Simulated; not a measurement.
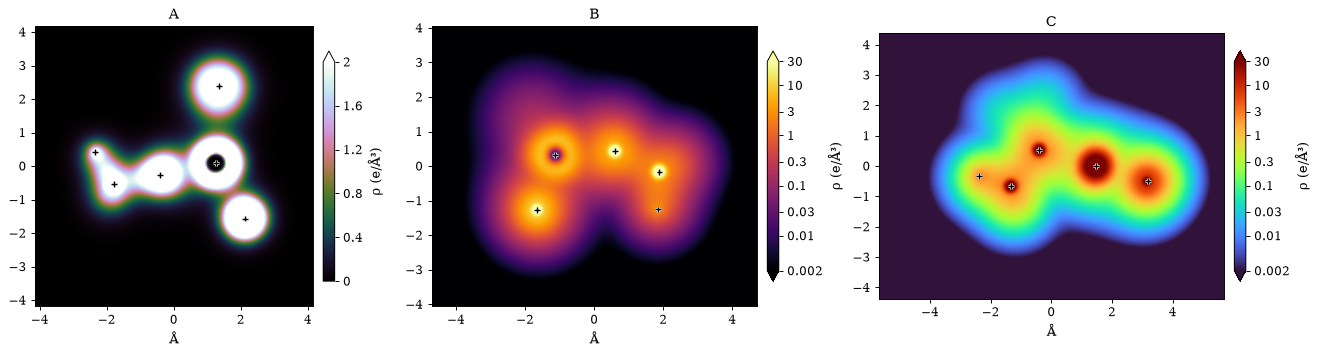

The electron density of 3 systems, each on a plane through atoms (crosses mark nuclei in the plane).

Theory: RKS PBE0-D4/def2-TZVPP.

System 1: C3H8OZn (SMILES C[CH](C)[Zn][OH]), the plane of atoms C3, C2 and Zn4. Geometry: PBE0-D4/def2-TZVP.

```xyz
13

C    -1.3045   -0.8444    0.2426
C     0.0157   -0.1082    0.4519
C     1.2019   -0.9918    0.0767
Zn    0.0539    1.6086   -0.4651
O     0.0540    3.1261   -1.4012
H    -2.1677   -0.2579    0.5677
H    -1.4632   -1.1049   -0.8082
H    -1.3165   -1.7855    0.8079
H     0.1005    0.1387    1.5175
H     2.1627   -0.5126    0.2816
H     1.1901   -1.2602   -0.9839
H     1.1780   -1.9324    0.6424
H     0.2950    3.9246   -0.9300
```

System 2: C2H8MoN2O (SMILES C[N]=[Mo]([CH3])([NH2])=[O]), the plane of atoms N2, C1 and H8. Geometry: PBE0-D4/def2-TZVP; core potentials replace the inner electrons of Mo.

```xyz
14

C    -0.8317   -1.9202    1.3259
N    -0.5459   -0.8354    0.4548
Mo    0.1343    0.7242    0.1427
C     1.7001    0.3273   -1.2286
N    -1.1972    1.8284   -0.7295
O     0.8379    1.4051    1.5157
H    -0.3894   -2.8408    0.9300
H    -0.4405   -1.7525    2.3356
H    -1.9139   -2.0768    1.3917
H     2.1872    1.2677   -1.5029
H     2.4419   -0.3361   -0.7785
H     1.2984   -0.1495   -2.1254
H    -2.0840    1.4958   -1.0768
H    -1.2105    2.8336   -0.6259
```

System 3: CH3ClF3NW, the plane of atoms N2, C1 and H8. Geometry: PBE0-D4/def2-TZVP; core potentials replace the inner electrons of W.

```xyz
10

C     0.5142   -1.7114   -0.0647
N     0.0735   -0.3687   -0.0112
W    -0.4361    1.2531    0.0516
F    -2.3025    1.2052    0.1432
F    -0.6901    1.7045   -1.7410
F    -0.5099    1.6212    1.8793
Cl    1.5320    2.4348   -0.0174
H     1.6065   -1.7351   -0.1156
H     0.1887   -2.2494    0.8294
H     0.1067   -2.2053   -0.9507
```

> Match each panel to its system.

Panel A is system 3, CH3ClF3NW: the plane holds C, N, W, F, Cl and H. C–N (1.41 Å): the density is about 2 e/Å³ at the midpoint. Panel B is system 2, C2H8MoN2O: the plane holds C, N, Mo, O and H. C–N (1.42 Å): ρ at the midpoint is about 2 e/Å³. Panel C is system 1, C3H8OZn: the plane holds C, Zn, O and H. C–C (1.53 Å): ρ is about 1.6 e/Å³ halfway.

Time and hardware: 3 timed runs behind this (PBE0-D4/def2-TZVPP single point; inputs of 10 to 14 atoms) needed 4.8 to 6.5 s of wall time each, on 4 threads of Arm Neoverse V1 or Arm Neoverse V2. Launch command: `dft run in.yaml --threads 4 --pin off --events-out ev --progress --plain --max-ram 11315MiB`. The hosts were shared with other jobs. The program was a development build.
